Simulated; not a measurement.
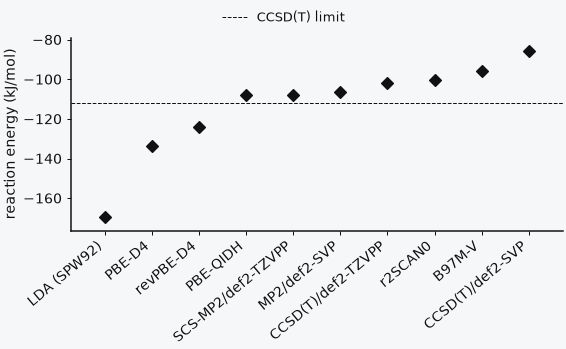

Electronic reaction energy of CH₈N₂Si (C[SiH](N)N) + HO ([OH]) [doublet] → CH₇N₂Si (C[Si](N)N) [doublet] + H₂O (O) (SMILES in brackets) at several levels (functionals in def2-TZVPP unless a basis is named), isolated molecules at PBE0-D4 triple-zeta geometries, minima by their frequencies, no zero-point or thermal terms. The line is frozen-core CCSD(T) at the basis limit (MP2 extrapolated from triple and quadruple zeta, plus CCSD(T) less MP2 in a smaller set). PBE-QIDH holds a correlation term that converges slowly with the basis, so part of the distance to the limit is basis error. No dispersion term is added to PBE-QIDH and r2SCAN0. The distance of SCS-MP2/def2-TZVPP, MP2/def2-SVP, CCSD(T)/def2-TZVPP and CCSD(T)/def2-SVP to the limit includes basis error. The limit lies 9.9 kJ/mol from CCSD(T)/def2-TZVPP, so the line itself is uncertain by a part of that.

### What range do the values span, the line included?

From −169.7 kJ/mol (LDA (SPW92)) to −85.7 kJ/mol (CCSD(T)/def2-SVP).

### Give the values.

```
             level  kJ/mol  less CCSD(T) limit
       LDA (SPW92)  −169.7               −57.7
            PBE-D4  −133.6               −21.7
         revPBE-D4  −124.2               −12.3
          PBE-QIDH  −107.9                 4.0
SCS-MP2/def2-TZVPP  −107.8                 4.1
      MP2/def2-SVP  −106.4                 5.5
CCSD(T)/def2-TZVPP  −102.0                 9.9
           r2SCAN0  −100.5                11.4
            B97M-V   −95.9                16.0
  CCSD(T)/def2-SVP   −85.7                26.3
     CCSD(T) limit  −111.9                 0.0
```
